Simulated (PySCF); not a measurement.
# One shape, several levels: doublet AlH+

We compute a comparison of 6 runs (U-revPBE/def2-TZVPPD, UB3LYP/def2-TZVPPD, UBHLYP/def2-TZVPPD, UBLYP/def2-TZVPPD, UPBE/def2-TZVPPD, UPBE0/def2-TZVPPD) of doublet AlH+. Input form: a Python script.

The calculation is run with PySCF 2.14.0.

5 further runs of the same task are left out: 1 that didn't finish, 4 set aside as unsound or not needed. Runs told in other sessions of the task aren't counted.

**1. The molecule**

AlH+: 2 atoms, total charge +1, spin state doublet. As SMILES of the parent species, `[AlH]`. Geometry: a GFN2-xTB relaxation, a rough one for these elements and not checked as a minimum. That shape belongs to the parent species and isn't relaxed for this state.

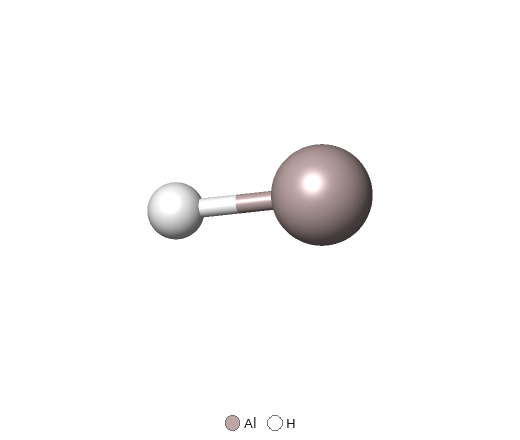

Viewed from a chosen angle; aluminium light grey, hydrogen white.

**2. The energy at U-revPBE/def2-TZVPPD (run 1)**

The input, run.py:

```python
from pyscf import gto, dft

system = gto.M(
    atom=[
    ('Al', (0.000000, 0.000000, 0.000000)),
    ('H', (0.000000, 0.000000, 1.613470)),
],
    basis='def2-tzvppd',
    verbose=3,
    charge=1,
    max_memory=1860,
    spin=1,
)

mf = dft.UKS(system, xc='revpbe')
mf.conv_tol = 1e-10
mf.grids.level = 5
mf.kernel()
if not mf.converged:
    mf = mf.newton().run(mf.mo_coeff, mf.mo_occ)

etot = mf.e_tot
print('Final energy', etot)
```

Command:

```console
$ OMP_NUM_THREADS=1 python run.py
```

Log:

```text
WARN: HOMO -0.194243832447855 >= LUMO -0.194243832447851

converged SCF energy = -242.630394254327  <S^2> = 0.75572562  2S+1 = 2.0057174
Final energy -242.63039425432683
```

Run time: 4.2 s. Hardware: 1 thread of Arm Neoverse V2, shared host; peak memory 0.3 GiB.

**3. A single-point energy at UB3LYP/def2-TZVPPD (run 2)**

The input, start.xyz:

```xyz
2

Al     0.000000     0.000000     0.000000
H      0.000000     0.000000     1.613470
```

The input, calc.py:

```python
from pyscf import gto, dft

molecule = gto.Mole()
molecule.atom = 'start.xyz'
molecule.basis = 'def2-tzvppd'
molecule.verbose = 4
molecule.spin = 1
molecule.charge = 1
molecule.max_memory = 1860
molecule.build()

mf = dft.UKS(molecule, xc='b3lyp')
mf.grids.level = 5
mf.conv_tol = 1e-10
mf.kernel()
if not mf.converged:
    mf = mf.newton().run(mf.mo_coeff, mf.mo_occ)

energy = mf.e_tot
print('E(%s) = %.9f' % ('B3LYP', energy))
```

Command:

```console
$ OMP_NUM_THREADS=1 python calc.py
```

Log:

```text
PySCF version 2.14.0

[INPUT] num. atoms = 2
[INPUT] num. electrons = 13
[INPUT] charge = 1
[INPUT] spin (= nelec alpha-beta = 2S) = 1
[INPUT] symmetry False subgroup None
[INPUT] Mole.unit = angstrom
[INPUT] Symbol           X                Y                Z      unit          X                Y                Z       unit  Magmom
[INPUT]  1 Al     0.000000000000   0.000000000000   0.000000000000 AA    0.000000000000   0.000000000000   0.000000000000 Bohr   0.0
[INPUT]  2 H      0.000000000000   0.000000000000   1.613470000000 AA    0.000000000000   0.000000000000   3.049016410202 Bohr   0.0

nuclear repulsion = 4.26367006635388
number of shells = 23
number of NR pGTOs = 88
number of NR cGTOs = 65
basis = def2-tzvppd
ecp = {}

[... 34 lines left out ...]
WARN: HOMO -0.19962088136049 >= LUMO -0.199620881360493
[... 42 lines left out ...]
converged SCF energy = -242.703504968404  <S^2> = 0.75810282  2S+1 = 2.0080865
E(B3LYP) = -242.703504968
```

Wall time 4.5 s (1 thread of Arm Neoverse V2, shared host); peak memory 0.3 GiB.

Runs 3 to 4 aren't shown in full; the table further down has their settings and results.

**4. The energy at UPBE/def2-TZVPPD (run 5)**

The input, run.py:

```python
from pyscf import gto, dft

system = gto.M(
    atom='''
Al     0.000000     0.000000     0.000000
H      0.000000     0.000000     3.049016
''',
    unit='bohr',
    spin=1,
    basis='def2-tzvppd',
    max_memory=1860,
    verbose=4,
    charge=1,
)

calc0 = dft.UKS(system, xc='pbe')
calc0.grids.level = 5
calc0.conv_tol = 1e-10
calc0.kernel()
if not calc0.converged:
    calc0 = calc0.newton().run(calc0.mo_coeff, calc0.mo_occ)

e_final = calc0.e_tot
print(f'total energy: {e_final:.8f} hartree')
```

Command:

```console
$ OMP_NUM_THREADS=1 python run.py
```

Log:

```text
PySCF version 2.14.0

[INPUT] num. atoms = 2
[INPUT] num. electrons = 13
[INPUT] charge = 1
[INPUT] spin (= nelec alpha-beta = 2S) = 1
[INPUT] symmetry False subgroup None
[INPUT] Mole.unit = bohr
[INPUT] Symbol           X                Y                Z      unit          X                Y                Z       unit  Magmom
[INPUT]  1 Al     0.000000000000   0.000000000000   0.000000000000 AA    0.000000000000   0.000000000000   0.000000000000 Bohr   0.0
[INPUT]  2 H      0.000000000000   0.000000000000   1.613469782930 AA    0.000000000000   0.000000000000   3.049016000000 Bohr   0.0

nuclear repulsion = 4.2636706399704
number of shells = 23
number of NR pGTOs = 88
number of NR cGTOs = 65
basis = def2-tzvppd
ecp = {}

[... 78 lines left out ...]
converged SCF energy = -242.539206480469  <S^2> = 0.7554017  2S+1 = 2.0053944
total energy: -242.53920648 hartree
```

Wall time 3.9 s (1 thread of Arm Neoverse V2, shared host); peak memory 0.3 GiB.

**5. A single-point energy at UPBE0/def2-TZVPPD (run 6)**

The input, run.py:

```python
from pyscf import gto, dft

system = gto.Mole()
system.atom = '''
Al     0.000000     0.000000     0.000000
H      0.000000     0.000000     1.613470
'''
system.charge = 1
system.spin = 1
system.max_memory = 1860
system.basis = 'def2-tzvppd'
system.verbose = 4
system.build()

mf = dft.UKS(system, xc='pbe0')
mf.grids.level = 5
mf.conv_tol = 1e-10
mf.kernel()
if not mf.converged:
    mf = mf.newton().run(mf.mo_coeff, mf.mo_occ)

energy = mf.e_tot
print('Final energy', energy)
```

Command:

```console
$ OMP_NUM_THREADS=1 python run.py
```

Log:

```text
PySCF version 2.14.0

[INPUT] num. atoms = 2
[INPUT] num. electrons = 13
[INPUT] charge = 1
[INPUT] spin (= nelec alpha-beta = 2S) = 1
[INPUT] symmetry False subgroup None
[INPUT] Mole.unit = angstrom
[INPUT] Symbol           X                Y                Z      unit          X                Y                Z       unit  Magmom
[INPUT]  1 Al     0.000000000000   0.000000000000   0.000000000000 AA    0.000000000000   0.000000000000   0.000000000000 Bohr   0.0
[INPUT]  2 H      0.000000000000   0.000000000000   1.613470000000 AA    0.000000000000   0.000000000000   3.049016410202 Bohr   0.0

nuclear repulsion = 4.26367006635388
number of shells = 23
number of NR pGTOs = 88
number of NR cGTOs = 65
basis = def2-tzvppd
ecp = {}

[... 33 lines left out ...]
WARN: HOMO -0.198024268965531 >= LUMO -0.198024268965529
[... 42 lines left out ...]
converged SCF energy = -242.561779889495  <S^2> = 0.75927276  2S+1 = 2.0092514
Final energy -242.56177988949483
```

Run time: 4.2 s. Hardware: 1 thread of Arm Neoverse V2, shared host; peak memory 0.3 GiB.

**6. All runs side by side**

```csv
run,level,energy (Eh),HOMO energy (eV),LUMO energy (eV),⟨S²⟩,wall time
1,U-revPBE/def2-TZVPPD,-242.630394,-13.03,-11.24,0.756,4.2 s
2,UB3LYP/def2-TZVPPD,-242.703505,-13.90,-10.82,0.758,4.5 s
3,UBHLYP/def2-TZVPPD,-242.685477,-15.05,-9.61,0.764,4.2 s
4,UBLYP/def2-TZVPPD,-242.690440,-12.89,-11.40,0.756,4.2 s
5,UPBE/def2-TZVPPD,-242.539206,-13.02,-11.34,0.755,3.9 s
6,UPBE0/def2-TZVPPD,-242.561780,-14.10,-10.38,0.759,4.2 s
```

**7. What came out**

```
                                 quantity          value
                      run 6: total energy  -242.56178 Eh
run 6: HOMO energy (highest over α and β)      -14.10 eV
 run 6: LUMO energy (lowest over α and β)      -10.38 eV
                              run 6: ⟨S²⟩          0.759
```

In words: Totals of different functionals can't be ranked against each other. All runs together took 25 s, the longest 4.5 s.
